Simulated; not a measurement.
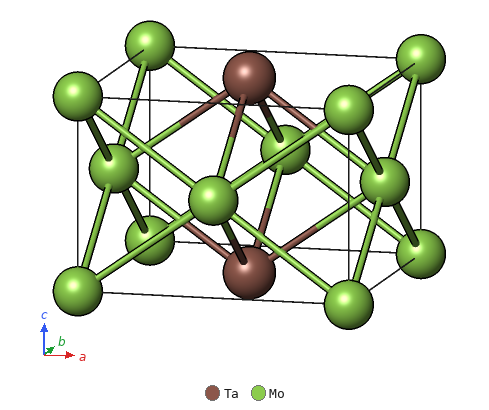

The crystal in a ball-and-stick representation, seen slightly off an axis. The edges of the conventional unit cell are marked.

TaMo3, space group P4/mmm (No. 123), a = 4.518 Å, b = 4.518 Å, c = 3.196 Å, α = 90.00°, β = 90.00°, γ = 90.00°. The model was built from a structure type filled with these elements by a generator (whether the compound takes this form wasn't checked). Earlier steps of the study may have refined or changed the cell and positions. It went into a calculation with the program.

This one geometry was computed with an electronic-structure code (DFT, plane waves, PAW) at three levels of theory: r2SCAN, LDA and PBE.

> Which level gives the highest pressure at this volume, and what does that say about its equilibrium volume?

Highest: PBE (0.0 GPa), which points to the largest equilibrium volume. Lowest, with the smallest volume: LDA (-12.4 GPa). Levels within 0.5 GPa of each other can't be told apart.

> How does the band gap change with the level of theory?

All levels give a metal.

> Collect the results in a table.

| level | cutoff (eV) | k-mesh of the run's cell | gap (eV) | pressure (GPa) |
| --- | --- | --- | --- | --- |
| r2SCAN | 500 | 10×10×14 | metal | -2.8 |
| LDA | 420 | 10×10×14 | metal | -12.4 |
| PBE | 420 | 10×10×14 | metal | 0.0 |

Gaps are taken on the k-mesh, the band path or extra points of each run.

Wall-clock times with 4 atoms in the input: LDA single point, 65 s; PBE single point, 69 s; r2SCAN single point, 1.7 min. They ran on one thread of Intel Xeon at 2.7 GHz. Launch command: `dft run input.yaml --threads 1 --pin off --max-ram 2560MiB --backend cpu --events-out ev --progress --plain --runs-dir out`. Each time covers all that its run computed. The hosts were shared, and the program was a development build.
